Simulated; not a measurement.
Run report: As⁴⁺, atomic calculation

- system: the As⁴⁺ ion in the configuration [Ar] 3d10 4f1.
- method: scalar-relativistic Kohn-Sham, PBEsol, spin-unpolarised, spherical densities, finite nucleus (the in-house radial solver)

## Input
```
Z 33
configuration [Ar] 3d10 4f1
relativity scalar-relativistic
functional pbe_sol,pbe_sol
spin unpolarised
nucleus finite rms 4.0968 fm
c 137.035999084
```

Energies in input and log are in hartree, lengths in bohr (the nuclear radius in fm).

Hardware: 1 CPU thread, shared host.

## Output
```
1s      1   2.0000        -432.54806107
2s      1   2.0000         -56.75590072
2p      1   6.0000         -50.05303464
3s      1   2.0000          -9.12283306
3p      1   6.0000          -7.04620411
3d      1  10.0000          -3.61775657
4f      1   1.0000          -0.69075122
Etot -2253.7827274764986
Ekin 2297.0757155129986
Encl -5372.955260524768
Eh 902.5354934710833
Exc -80.43867593581217
err 1.3994632236442339e-09
it 16
```

## Orbitals

```csv
orbital,occupation,energy (eV),⟨r⟩ (bohr),outer maximum (bohr)
1s,2,−11770.2,0.04552,0.0298
2s,2,−1544.4,0.2029,0.170
2p,6,−1362.0,0.1772,0.136
3s,2,−248.245,0.5977,0.522
3p,6,−191.737,0.6152,0.521
3d,10,−98.444,0.6609,0.475
4f,1,−18.796,3.487,3.14
```

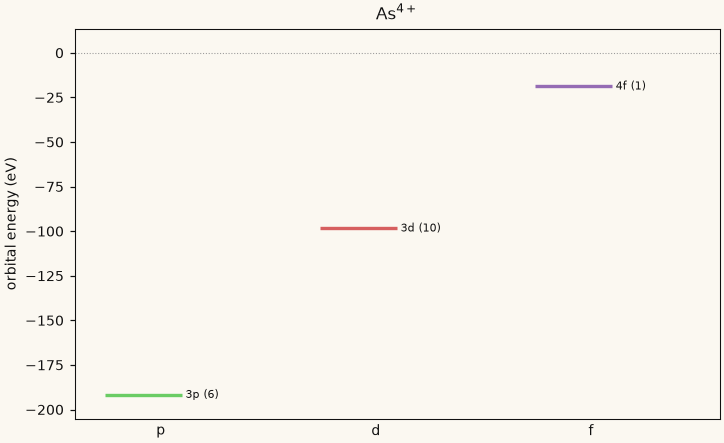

Figure 1. The outer levels are drawn by angular momentum (occupations in brackets). The highest occupied level is 4f at −18.8 eV. From the top down the occupied levels run 4f (−18.8 eV), 3d (−98.4 eV), 3p (−191.7 eV).

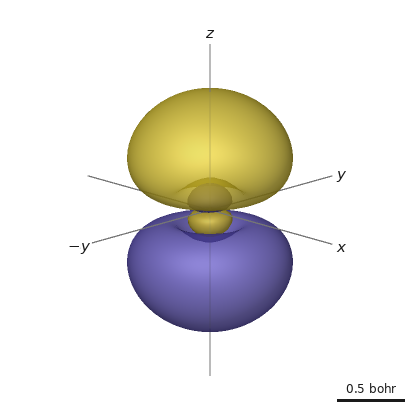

Figure 2. The 3p(z) orbital. The radial function comes from the spherical calculation and is multiplied by a real spherical harmonic; the overall sign is chosen so that the largest lobe of P(r) is positive; at the scalar-relativistic level it is the large component. The surface of constant |ψ| that holds about 80 % of the electron is drawn, yellow where ψ is positive and blue where it is negative. It has the nodal plane xy and 1 radial node, at r = 0.222 bohr. The outermost maximum of P² lies at 0.521 bohr, ⟨r⟩ = 0.615 bohr, 90 % of the charge lies within 0.942 bohr, and the eigenvalue is −191.7 eV, with 6 electrons in the shell.

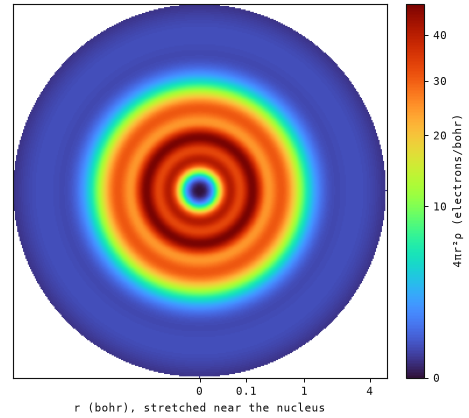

Figure 3. The radial density 4πr²ρ as a disc about the nucleus, with the radius drawn as r to the power 0.35. There are 4 maxima, at r = 0.0318, 0.143, 0.495 and 3.14 bohr, parted by minima at 0.0670, 0.314 and 2.21 bohr, inside which lie 2.1, 11.0 and 28.1 electrons. The outermost maximum is faint.

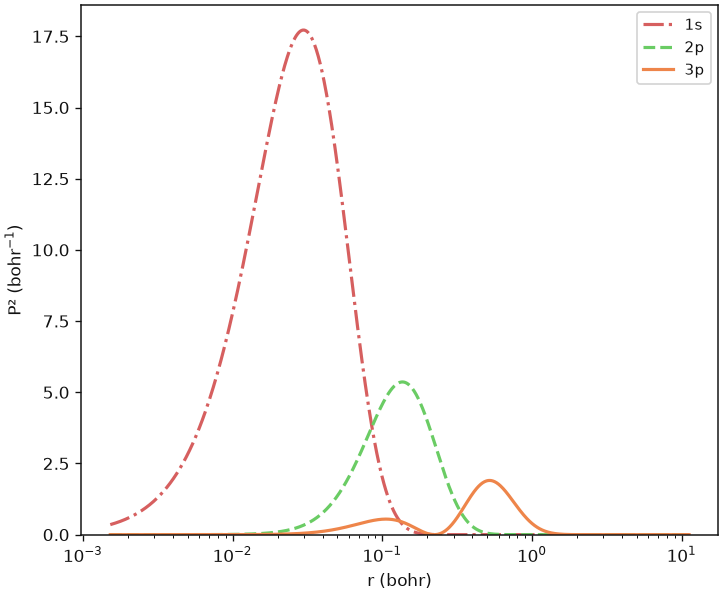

Figure 4. The radial probability densities P² of 3p, 1s and 2p. 1s: outer maximum at 0.0298 bohr, ⟨r⟩ = 0.0455 bohr, 0 nodes, eigenvalue −11.77 keV; 2p: outer maximum at 0.136 bohr, ⟨r⟩ = 0.177 bohr, 0 nodes, eigenvalue −1362 eV; 3p: outer maximum at 0.521 bohr, ⟨r⟩ = 0.615 bohr, 1 node, eigenvalue −191.7 eV.

## Summary

- outcome: converged
- total energy: −2253.7827 hartree
- kinetic energy: 2297.0757 hartree
- electron–nucleus energy: −5372.9553 hartree
- Hartree energy: 902.535493 hartree
- exchange–correlation energy: −80.438676 hartree
- radius at density 0.001 e/bohr³: 4.27 bohr
- SCF iterations: 16

Time and hardware: the run behind this took 0.09 s on one thread (processor not recorded).
